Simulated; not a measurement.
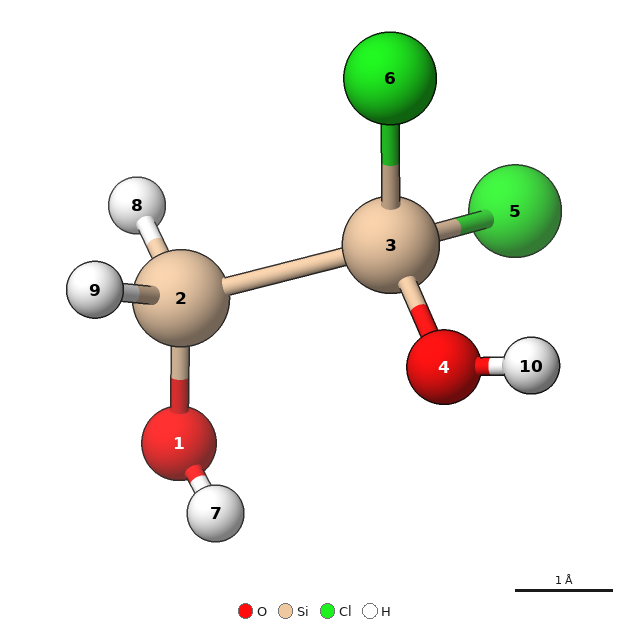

Orthographic view with a scale bar. The geometry was computed by an optimisation with PBE0-D4/def2-TZVP. No frequency run is at hand to confirm it as a minimum.

Reconstruct the coordinates (Å) as seen: x to the right, y up, z towards the viewer, origin at the mean of the atomic positions.

```xyz
10
Cl2H4O2Si2
O   -1.33  -1.46  -1.14
Si  -1.31   0.04  -0.44
Si   0.86   0.59   0.26
O    1.40  -0.67   1.14
Cl   2.14   0.93  -1.31
Cl   0.85   2.30   1.39
H   -0.95  -2.18  -0.63
H   -1.76   0.99  -1.48
H   -2.20   0.12   0.75
H    2.30  -0.66   1.47
```

Time and hardware: the PBE0-D4/def2-TZVP relaxation behind this took 48 s of wall time on one NVIDIA H100 GPU, with 2 threads of AMD EPYC 7R13. Shared host and GPU; development build.
